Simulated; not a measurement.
# Layer-resolved density of states of Sc/Ta(110)

The density of states of Sc/Ta(110), projected onto the atoms of each layer (PBE, 6 × 6 k-points in the plane). Symbols along the top name the layers, the dashed line is the Fermi level. The brightest or darkest 1 % of values share one colour.

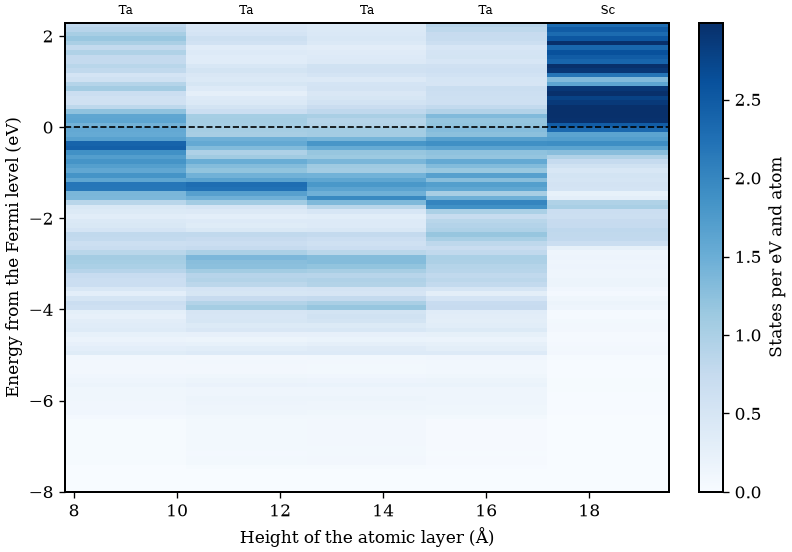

Within 1 eV of the Fermi level the Sc layer at 18.4 Å has the most states, 2.11 per eV and atom, and the Ta layers at 11.3 and 13.7 Å the fewest, 0.94. There is one Sc atom to 15.5 Å² of surface. Sc sits on the upper face alone. The lower face is bare. Only some of the empty bands were computed, so the map stops below the last of them and may lack states near its top. Spin–orbit coupling is left out.

Measured cost: 3.4 min on 4 threads of AMD EPYC 9R45 (Zen 5), shared host (relaxation of atoms and DOS, PBE, ScTa8, 18 atoms, k-mesh 6×6×1, cutoff 420 eV).
